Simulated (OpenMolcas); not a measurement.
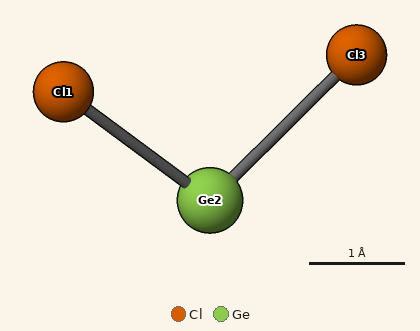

The structure (ball-and-stick view, seen at a tilt; atoms are numbered from 1 in the order of the input). Sticks mark near contacts. Bond lengths as drawn: Cl–Ge 2.18 Å.

**Single-point calculation of GeCl2 (part 1 of 3)**

System: GeCl2.
Method: HF/ANO-RCC-VDZP, UHF, DKH2 (OpenMolcas 26.06).

The geometry comes from this level: PBE0-D4/def2-TZVP.

**The input**
```
* Cl2Ge Hartree-Fock
>>> EXPORT MOLCAS_PRINT=2
&GATEWAY
Coord
3
angstrom
Cl      -0.065420      -1.681680       0.422740
Ge      -0.421210       0.067170      -0.832020
Cl       0.486630       1.614500       0.409270
Basis = ANO-RCC-VDZP
Group = NoSym
&SEWARD
&SCF
UHF
Scramble = 0.25
PrOrbitals = 1 2
```

Command:
```bash
export MOLCAS_MEM=1860
pymolcas step1.input > step1.log
```

**Log**
```
--- Start Module: gateway ---

                                              &GATEWAY

                       available to each process: 1.9 GB of memory, 1 thread

++    Symmetry information:
      ---------------------

                    Character Table for C1

                             E
                    a        1  x, y, xy, Rz, z, xz, Ry, yz, Rx, I
--

++    Basis set information:
      ----------------------

      Basis set label: CL.ANO-RCC...4S3P1D.

      Electronic valence basis set:
      ------------------
      Associated Effective Charge  17.000000 au
      Associated Actual Charge     17.000000 au
      Nuclear Model: Point charge

      Shell  nPrim  nBasis  Cartesian Spherical Contaminant
         s      17       4        X
         p      12       3        X
         d       5       1                 X

      Basis set label: GE.ANO-RCC...5S4P2D.

      Electronic valence basis set:
      ------------------
      Associated Effective Charge  32.000000 au
      Associated Actual Charge     32.000000 au
      Nuclear Model: Point charge

      Shell  nPrim  nBasis  Cartesian Spherical Contaminant
         s      20       5        X
         p      17       4        X
         d      11       2                 X

      Basis set label: CL.ANO-RCC...4S3P1D.

      Electronic valence basis set:
      ------------------
      Associated Effective Charge  17.000000 au
      Associated Actual Charge     17.000000 au
      Nuclear Model: Point charge

      Shell  nPrim  nBasis  Cartesian Spherical Contaminant
         s      17       4        X
         p      12       3        X
         d       5       1                 X
--

++    Molecular structure info:
      -------------------------

                    ************************************************
                    **** Cartesian Coordinates / bohr, angstrom ****
                    ************************************************

     Center  Label                x              y              z                     x              y              z
        1      CL1             -0.123626      -3.177915       0.798863             -0.065420      -1.681680       0.422740
        2      GE2             -0.795972       0.126933      -1.572290             -0.421210       0.067170      -0.832020
        3      CL3              0.919597       3.050963       0.773408              0.486630       1.614500       0.409270

                    ***************************************
                    *    InterNuclear Distances / bohr    *
                    ***************************************

               1 CL1           2 GE2           3 CL3
    1 CL1      0.000000
    2 GE2      4.122673        0.000000
    3 CL3      6.315685        4.122551        0.000000

                    *******************************************
                    *    InterNuclear Distances / angstrom    *
                    *******************************************

               1 CL1           2 GE2           3 CL3
    1 CL1      0.000000
    2 GE2      2.181625        0.000000
    3 CL3      3.342117        2.181560        0.000000
--

            Nuclear Potential Energy            309.66944780 au

--- Stop Module: gateway /rc=_RC_ALL_IS_WELL_ ---

--- Start Module: seward ---

                                              &SEWARD

                       available to each process: 1.9 GB of memory, 1 thread

               SEWARD will generate:
                  Multipole Moment integrals up to order  2
                  Kinetic Energy integrals
                  Nuclear Attraction integrals (point charge)
                  One-Electron Hamiltonian integrals
                  Velocity integrals
                  Relativistic Douglas-Kroll-Hess integrals:
                    - Parametrization         : EXP
                    - DKH order of Hamiltonian: 2
                    - DKH order of Properties : 0
                         - multipole moment operators
                         - electric potential operators
                         - contact operators
                  Orbital angular momentum around ( -0.2155   0.0344  -0.4257 )
                  Velocity quadrupole around ( -0.2155   0.0344  -0.4257 )
                  Atomic mean-field integrals
                  Two-Electron Repulsion integrals

                   Integrals are discarded if absolute value <: 1.00E-14
                   Integral cutoff threshold is set to       <: 1.00E-16

            Nuclear Potential Energy            309.66944780 au

      Basis set specifications :
      Symmetry species         a
      Basis functions           63

--- Stop Module: seward /rc=_RC_ALL_IS_WELL_ ---
--- Module seward spent 5 seconds ---

--- Start Module: scf ---

                                                &SCF

                       available to each process: 1.9 GB of memory, 1 thread

++    Input section:
      --------------

      Header of the integral files:

      Cartesian coordinates in angstrom:
      -----------------------------------------------------
      No.  Label        X            Y            Z
      -----------------------------------------------------
       1   CL1       -0.06542000  -1.68168000   0.42274000
       2   GE2       -0.42121000   0.06717000  -0.83202000
       3   CL3        0.48663000   1.61450000   0.40927000
      -----------------------------------------------------
      Nuclear repulsion energy =  309.66944780
--

++    Orbital specifications:
      -----------------------

      Symmetry species               1
                                     a
      Frozen orbitals                0
      Occupied orbitals alpha       33
      Occupied orbitals beta        33
      Secondary orbitals alpha      30
      Secondary orbitals beta       30
      Deleted orbitals               0
      Total number of orbitals      63
      Number of basis functions     63
--

      Molecular charge                           0.000

++    Optimization specifications:
      ----------------------------

      SCF Algorithm: Conventional USCF
      D(i)-D(i-1) density differences are used
      Number of density matrices in core                 5
      Maximum number of NDDO SCF iterations            400
      Maximum number of HF SCF iterations              400
      Threshold for SCF energy change             1.00E-09
      Threshold for density matrix                1.00E-04
      Threshold for Fock matrix                   1.50E-04
      Threshold for linear dependence             1.00E-09
      Threshold at which DIIS is turned on        1.50E-01
      Maximum depth in the DIIS procedure                5
      Maximum depth in the BFGS Hessian update          30
      Threshold at which QNR/C2DIIS is turned on  7.50E-02
      Threshold for Norm(delta) (QNR/C2DIIS)      1.00E-03
      All orbitals punched on: UHFORB
--

      Input vectors read from INPORB
      Orbital file label: *Guess orbitals
      Start orbitals are scrambled in order to introduce symmetry breaking

++ Convergence information
                               UHF SCF        iterations: Energy and convergence statistics

Iter     Tot. SCF        One-elec.       Two-elec.     Energy      Max Dij or  Max Fij      DNorm      TNorm      AccCon     Time
         Energy          Energy          Energy        Change      Delta Norm                                                in Sec.

 The total and one-electron energies are shifted by a value of      3000. a.u.

   1   -18.852611203 -1810.916960745  1482.394901738   0.00E+00    5.74E-01*   8.11E-02*    1.16E+01   3.24E+02   None         0.
   2    -9.795536784 -1756.656019389  1437.191034801   9.06E+00*   1.87E-01*   4.90E-01*    1.50E+01   3.19E+02   EDIIS        0.
   3   -18.950844042 -1816.070978850  1487.450687005  -9.16E+00*   1.09E-01*   2.69E-02*    1.12E+00   3.25E+02   EDIIS        0.
   4   -18.961745538 -1813.016726802  1484.385533461  -1.09E-02*   2.90E-02*   1.08E-02*    4.23E-01   3.25E+02   c2DIIS       0.
   5   -18.964313816 -1814.269678631  1485.635917011  -2.57E-03*   2.92E-02*   4.07E-03*    1.09E-01   3.25E+02   QNRc2DIIS    0.
   6   -18.964507551 -1814.017640139  1485.383684784  -1.94E-04*   2.67E-02*   2.75E-03*    4.69E-02   3.25E+02   QNRc2DIIS    0.
   7   -18.964577028 -1814.149698890  1485.515674059  -6.95E-05*   5.35E-03*   4.28E-04*    4.58E-02   3.25E+02   QNRc2DIIS    0.
   8   -18.964581703 -1814.125197130  1485.491167624  -4.68E-06*   4.74E-03*   3.24E-04*    1.04E-02   3.25E+02   QNRc2DIIS    0.
   9   -18.964583858 -1814.131013432  1485.496981771  -2.16E-06*   7.55E-03*   2.49E-04*    9.08E-03   3.25E+02   QNRc2DIIS    0.
  10   -18.964586242 -1814.136157941  1485.502123896  -2.38E-06*   1.55E-02*   2.19E-04*    1.40E-02   3.25E+02   QNRc2DIIS    0.
  11   -18.964589129 -1814.131352079  1485.497315146  -2.89E-06*   1.37E-03*   6.97E-05     2.89E-02   3.25E+02   QNRc2DIIS    0.
  12   -18.964589241 -1814.134628288  1485.500591243  -1.12E-07*   6.17E-04    3.39E-05     2.53E-03   3.25E+02   QNRc2DIIS    0.
  13   -18.964589271 -1814.133750590  1485.499713516  -2.99E-08*   1.61E-04    8.88E-06     1.13E-03   3.25E+02   QNRc2DIIS    0.
  14   -18.964589274 -1814.133763090  1485.499726013  -2.68E-09*   6.69E-05    3.03E-06     2.82E-04   3.25E+02   QNRc2DIIS    0.
  15   -18.964589274 -1814.133746914  1485.499709837  -4.20E-10    8.93E-06    7.17E-07     1.14E-04   3.25E+02   QNRc2DIIS    0.

       Convergence after  15 Iterations
--

 *****************************************************************************************************************************
 *                                             SCF/KS-DFT Program, Final results                                             *
 *                                                       Final Results                                                       *
 *****************************************************************************************************************************

::    Total SCF energy                              -3018.9645892742
      One-electron energy                           -4814.1337469143
      Two-electron energy                            1485.4997098367
      Nuclear repulsion energy                        309.6694478035
      Kinetic energy (interpolated)                  3167.6508619197
      Virial theorem                                    0.9530610288
      Total spin, S(S+1)                                0.0000000000
      Total spin, S                                     0.0000000000
      Max non-diagonal density matrix element           0.0000032753
      Max non-diagonal Fock matrix element              0.0000004187

      All orbitals with orbital energies smaller than  E(LUMO)+0.5 are printed

++    Molecular orbitals:
      -------------------

      Title: UHF orbitals (alpha)

      Molecular orbitals for symmetry species 1: a

      Basis set list:
        1 CL1    1s                 14 CL1    3d2-               27 GE2    5px                40 GE2    3d0                53 CL3    2py
        2 CL1    2s                 15 CL1    3d1-               28 GE2    2py                41 GE2    4d0                54 CL3    3py
        3 CL1    3s                 16 CL1    3d0                29 GE2    3py                42 GE2    3d1+               55 CL3    4py
        4 CL1    4s                 17 CL1    3d1+               30 GE2    4py                43 GE2    4d1+               56 CL3    2pz
        5 CL1    2px                18 CL1    3d2+               31 GE2    5py                44 GE2    3d2+               57 CL3    3pz
        6 CL1    3px                19 GE2    1s                 32 GE2    2pz                45 GE2    4d2+               58 CL3    4pz
        7 CL1    4px                20 GE2    2s                 33 GE2    3pz                46 CL3    1s                 59 CL3    3d2-
        8 CL1    2py                21 GE2    3s                 34 GE2    4pz                47 CL3    2s                 60 CL3    3d1-
        9 CL1    3py                22 GE2    4s                 35 GE2    5pz                48 CL3    3s                 61 CL3    3d0
       10 CL1    4py                23 GE2    5s                 36 GE2    3d2-               49 CL3    4s                 62 CL3    3d1+
       11 CL1    2pz                24 GE2    2px                37 GE2    4d2-               50 CL3    2px                63 CL3    3d2+
       12 CL1    3pz                25 GE2    3px                38 GE2    3d1-               51 CL3    3px
       13 CL1    4pz                26 GE2    4px                39 GE2    4d1-               52 CL3    4px

  Index Energy  Occupation Coefficients ...

    1 -410.8723    1.0000         19 GE2    1s     ( 1.000),

    2 -105.1986    1.0000         46 CL3    1s     ( 1.000),

    3 -105.1986    1.0000          1 CL1    1s     ( 1.000),

    4  -53.5140    1.0000         20 GE2    2s     ( 1.000),

    5  -46.6107    1.0000         24 GE2    2px    ( 0.877),    32 GE2    2pz    (-0.456),

    6  -46.6098    1.0000         28 GE2    2py    ( 0.986),

    7  -46.6093    1.0000         24 GE2    2px    ( 0.451),    32 GE2    2pz    ( 0.890),

    8  -10.6217    1.0000         47 CL3    2s     ( 0.967),

    9  -10.6217    1.0000          2 CL1    2s     ( 0.967),

   10   -8.0239    1.0000         50 CL3    2px    ( 0.412),    53 CL3    2py    ( 0.716),    56 CL3    2pz    ( 0.560),

   11   -8.0238    1.0000          8 CL1    2py    (-0.807),    11 CL1    2pz    ( 0.566),

   12   -8.0214    1.0000         50 CL3    2px    ( 0.877),    56 CL3    2pz    (-0.456),

   13   -8.0214    1.0000          5 CL1    2px    (-0.877),    11 CL1    2pz    ( 0.456),

   14   -8.0210    1.0000         53 CL3    2py    (-0.680),    56 CL3    2pz    ( 0.691),

   15   -8.0210    1.0000          5 CL1    2px    ( 0.453),     8 CL1    2py    ( 0.569),    11 CL1    2pz    ( 0.686),

   16   -7.4933    1.0000         21 GE2    3s     ( 0.999),

   17   -5.3013    1.0000         25 GE2    3px    ( 0.877),    33 GE2    3pz    (-0.456),

   18   -5.2987    1.0000         29 GE2    3py    ( 0.986),

   19   -5.2958    1.0000         25 GE2    3px    ( 0.450),    33 GE2    3pz    ( 0.890),

   20   -1.6947    1.0000         42 GE2    3d1+   (-0.566),    44 GE2    3d2+   ( 0.772),

   21   -1.6929    1.0000         36 GE2    3d2-   ( 0.841),    38 GE2    3d1-   (-0.449),

   22   -1.6900    1.0000         38 GE2    3d1-   ( 0.875),

   23   -1.6896    1.0000         40 GE2    3d0    (-0.703),    42 GE2    3d1+   ( 0.575),    44 GE2    3d2+   ( 0.385),

   24   -1.6857    1.0000         40 GE2    3d0    ( 0.711),    42 GE2    3d1+   ( 0.567),    44 GE2    3d2+   ( 0.385),

   25   -1.1159    1.0000          3 CL1    3s     ( 0.652),    48 CL3    3s     ( 0.653),

   26   -1.0862    1.0000          3 CL1    3s     (-0.702),    48 CL3    3s     ( 0.702),

   27   -0.6955    1.0000         22 GE2    4s     (-0.682),

   28   -0.5314    1.0000          9 CL1    3py    ( 0.369),    12 CL1    3pz    (-0.469),    30 GE2    4py    (-0.251),    51 CL3    3px    ( 0.292),
                                  54 CL3    3py    ( 0.293),    57 CL3    3pz    ( 0.466),

   29   -0.5034    1.0000          6 CL1    3px    ( 0.263),     9 CL1    3py    ( 0.446),    12 CL1    3pz    ( 0.360),    54 CL3    3py    (-0.505),
                                  57 CL3    3pz    ( 0.364),

   30   -0.4918    1.0000          6 CL1    3px    ( 0.573),    12 CL1    3pz    (-0.298),    51 CL3    3px    ( 0.573),    57 CL3    3pz    (-0.298),

   31   -0.4636    1.0000          6 CL1    3px    (-0.627),    12 CL1    3pz    ( 0.326),    51 CL3    3px    ( 0.627),    57 CL3    3pz    (-0.326),

   32   -0.4522    1.0000          9 CL1    3py    ( 0.594),    12 CL1    3pz    ( 0.337),    54 CL3    3py    ( 0.648),    57 CL3    3pz    (-0.342),

   33   -0.3960    1.0000         12 CL1    3pz    ( 0.470),    22 GE2    4s     ( 0.736),    34 GE2    4pz    (-0.378),    57 CL3    3pz    ( 0.469),

   34   -0.0098    0.0000         26 GE2    4px    (-0.918),    34 GE2    4pz    ( 0.477),

   35    0.1072    0.0000         30 GE2    4py    ( 1.333),

   36    0.1104    0.0000          9 CL1    3py    (-0.585),    22 GE2    4s     ( 0.918),    26 GE2    4px    ( 0.521),    34 GE2    4pz    ( 1.028),
                                  54 CL3    3py    ( 0.549),

   37    0.3250    0.0000         22 GE2    4s     ( 0.588),    23 GE2    5s     ( 1.105),

   38    0.4323    0.0000          7 CL1    4px    ( 0.532),    13 CL1    4pz    (-0.277),    26 GE2    4px    (-0.286),    52 CL3    4px    ( 0.532),
                                  58 CL3    4pz    (-0.277),

   39    0.4379    0.0000          7 CL1    4px    ( 0.277),    10 CL1    4py    ( 0.262),    13 CL1    4pz    ( 0.447),    34 GE2    4pz    (-0.241),
                                  55 CL3    4py    (-0.335),    58 CL3    4pz    ( 0.450),

   40    0.4511    0.0000         10 CL1    4py    ( 0.482),    31 GE2    5py    ( 0.474),    55 CL3    4py    ( 0.493),

   41    0.4708    0.0000         10 CL1    4py    ( 0.437),    13 CL1    4pz    (-0.508),    52 CL3    4px    ( 0.323),    55 CL3    4py    ( 0.356),
                                  58 CL3    4pz    ( 0.505),

   42    0.4823    0.0000         10 CL1    4py    (-0.686),    13 CL1    4pz    ( 0.345),    22 GE2    4s     ( 0.626),    55 CL3    4py    ( 0.631),

--

++    Static properties:
      ------------------

      LoProp Charges per center

                   CL1      GE2      CL3
      Nuclear     17.0000  32.0000  17.0000
      Electronic -17.3351 -31.3298 -17.3351

      Total       -0.3351   0.6702  -0.3351
--

      All orbitals with orbital energies smaller than  E(LUMO)+0.5 are printed

++    Molecular orbitals:
      -------------------

      Title: UHF orbitals (beta)

      Molecular orbitals for symmetry species 1: a
```

The OpenMolcas run behind this (3 atoms in its input) took 6.9 s on one thread of Intel Xeon 6975P-C (Granite Rapids). The host was shared, so the time is rough.
